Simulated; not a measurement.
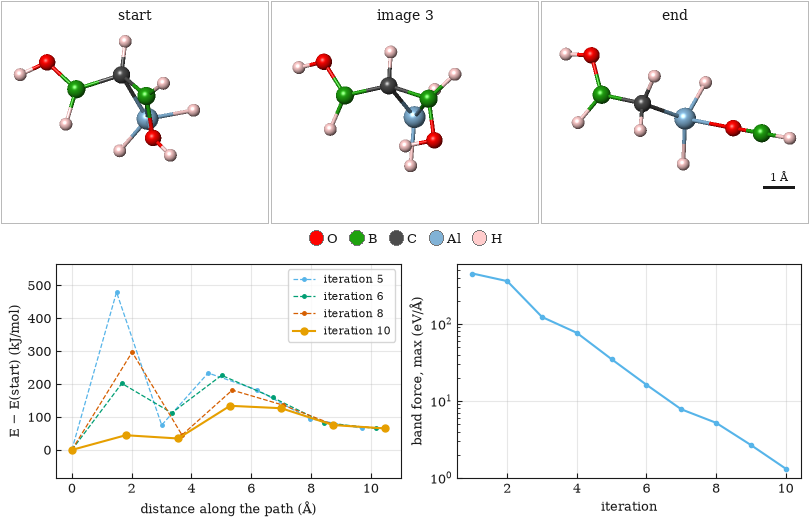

A search for the minimum-energy path of CH7AlB2O2 by the nudged elastic band. Images are numbered from 0 (start) to 6 (end). The plot follows the band through its iterations. Style: ball-and-stick. Shown from a free direction.

Level of theory: RKS PBE0-D4/def2-SVP. Set-up: 5 movable images; climbing image; force threshold 0.05 eV/Å; iteration limit 10; starting path through a guess of the saddle point.

Q: Did the band converge, and can the barrier be trusted?

A: The result isn't final. The band hadn't converged when the run stopped after 10 iterations. The largest component of the band force went from 450 to 1.3 eV/Å. The barrier read from it is provisional: over the last two iterations the highest image moved from 297.3 kJ/mol to 134.1 kJ/mol. The iteration limit was low. The first iteration put the highest image at 7211.5 kJ/mol. The energy climbs by 134.1 kJ/mol to image 3 and then falls by 68.7 kJ/mol, so the end point sits at +65.3 kJ/mol. The profile has 2 maxima (images 1, 3) with a dip at image 2 (+34.8 kJ/mol), which on an unconverged band is provisional.

The run took 2.4 min on 2 threads of Intel(R) Xeon(R) Platinum 8488C (Sapphire Rapids), on a shared host, peak memory 0.32 GiB.
